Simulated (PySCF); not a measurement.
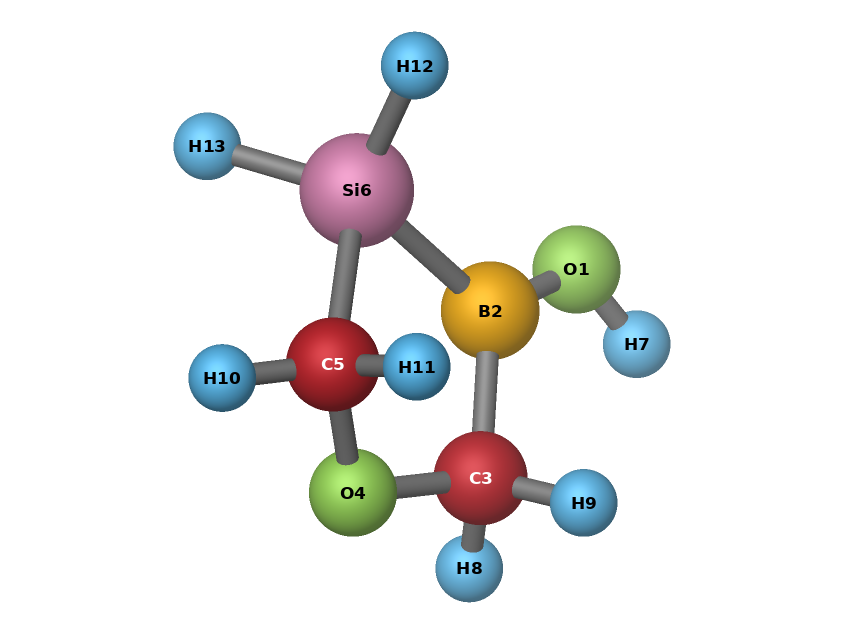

Computed geometry: GFN2-xTB optimisation. No frequency run is at hand to confirm it as a minimum. Properties computed with B3LYP/pcJ-1 indirect spin-spin coupling, non-relativistic, gas phase (PySCF 2.14.0). Isotopes: 11B, 13C, 1H, 17O, 29Si.

Give the spin–spin coupling constants of these pairs, with the number of bonds between them: B2/Si6, O1/Si6, B2/C5, B2/H7, O4/Si6, Si6/H10, B2/H10, Si6/H9, Si6/H7.

```csv
pair,bonds apart,J (Hz)
"B2, Si6",1,−119.3
"O1, Si6",2,22.4
"B2, C5",2,4.7
"B2, H7",2,−3.8
"O4, Si6",2,0.8
"Si6, H10",2,3.3
"B2, H10",3,3.8
"Si6, H9",3,0.8
"Si6, H7",3,−17.0
```

The geometry is semi-empirical. Around B, Si such bond lengths and angles can be off by a tenth of an ångström or more and by several degrees, and values that hang on the shape move with them.

Time and hardware: the B3LYP/pcJ-1 indirect spin-spin coupling run behind this (13 atoms in its input) needed 40 s on one thread of Arm Neoverse V2, with a peak memory of 0.95 GiB. The host was shared with other jobs.
